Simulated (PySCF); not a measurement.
**Run report: SnH2, single-point calculation**

- system: SnH2
- method: RHF-based MP2, Sn x2c-TZVPall, H x2c-TZVPall; spin-free X2C-1e, Gaussian nucleus; density fitting (PySCF 2.14.0)

The geometry comes from this level: PBE0.

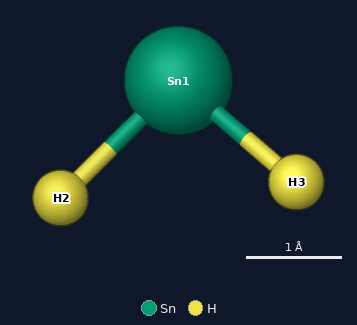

*The input geometry (ball-and-stick view, seen at a tilt; atoms are numbered from 1 in the order of the input). Sticks mark near contacts.*

Bond lengths as drawn: H–Sn 1.77 Å.

## Input
```python
from pyscf import gto, scf, dft
mol = gto.M(atom='''
Sn     0.000000     0.000000    -0.020671
H      1.258975    -0.000000     1.229624
H     -1.258975     0.000000     1.229624''',
    basis={'Sn': 'x2c-TZVPall', 'H': 'x2c-TZVPall'},
    nucmod='G',
    charge=0, spin=0)
mf = scf.RHF(mol)
aux = {'Sn': 'AutoAux', 'H': 'AutoAux'}  # AutoAux: made from the orbital basis by basis_set_exchange (get_aux=1)
mf = mf.density_fit(auxbasis=aux).sfx2c1e()
mf.conv_tol = 1e-09
mf.diis_space = 10
mf.max_cycle = 60
mf.verbose = 4
mf.kernel()
```

The script is an equivalent of the set-up of the self-consistent field. The run itself was carried out by a driver, which started from the orbitals of the step before it where there was one and computed the further properties.

Launched with:
```bash
OMP_NUM_THREADS=2 python axn.py task.json out
```

## Log
```
init E= -6174.87156577802
  HOMO = -0.312128633395062  LUMO = 0.0043042649130598  gap/eV = 8.61058
cycle= 1 E= -6174.88339997948  delta_E= -0.0118  |g|= 0.0438  |ddm|= 0.316
  HOMO = -0.319092643059037  LUMO = -0.00224201373734445  gap/eV = 8.62194
cycle= 2 E= -6174.88402492118  delta_E= -0.000625  |g|= 0.0107  |ddm|= 0.0856
  HOMO = -0.320575427885217  LUMO = -0.00324619959684469  gap/eV = 8.63497
cycle= 3 E= -6174.88409762539  delta_E= -7.27e-05  |g|= 0.00231  |ddm|= 0.0368
  HOMO = -0.320617685019997  LUMO = -0.00330021728127861  gap/eV = 8.63465
cycle= 4 E= -6174.88410120638  delta_E= -3.58e-06  |g|= 0.000737  |ddm|= 0.00825
  HOMO = -0.32067185810682  LUMO = -0.00331268724220024  gap/eV = 8.63578
cycle= 5 E= -6174.88410151941  delta_E= -3.13e-07  |g|= 0.000173  |ddm|= 0.00235
  HOMO = -0.320656284362343  LUMO = -0.00329536299861388  gap/eV = 8.63583
cycle= 6 E= -6174.88410154613  delta_E= -2.67e-08  |g|= 4.56e-05  |ddm|= 0.000732
  HOMO = -0.320656352424521  LUMO = -0.00329672397529635  gap/eV = 8.63580
cycle= 7 E= -6174.88410154695  delta_E= -8.24e-10  |g|= 1.2e-05  |ddm|= 9.69e-05
  HOMO = -0.320656674305667  LUMO = -0.00329693480738058  gap/eV = 8.63580
```

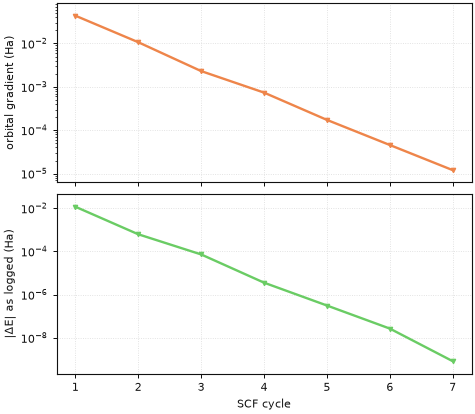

*Convergence of the self-consistent field: orbital gradient and size of the energy change against the SCF cycle.*

The residual falls at every step.

```
Extra cycle  E= -6174.88410154701  delta_E= -5.46e-11  |g|= 3.83e-06  |ddm|= 2.07e-05
converged SCF energy = -6174.88410154701
```

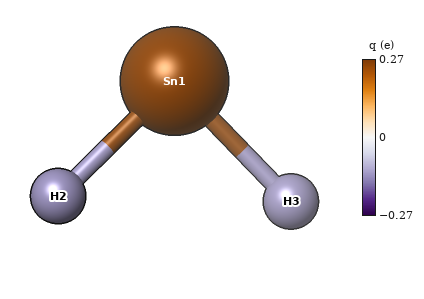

*Mulliken charges, as the colour of each atom (ball-and-stick view, seen at a tilt; atoms are numbered from 1 in the order of the input).*

By element: Sn +0.25 and H −0.13 e.

## Key numbers

| quantity | value |
| --- | --- |
| outcome | converged |
| total energy | −6175.213049 hartree |
| SCF energy | −6174.884102 hartree |
| HOMO | −8.73 eV |
| LUMO | −0.09 eV |
| dipole moment | 0.67 D |
| hardware | 2 threads of AMD EPYC (Zen 3), 64 GiB of memory available, shared host |
| wall time | 2.3 s (CPU time 4.6 s) |
| peak memory | 0.61 GiB |
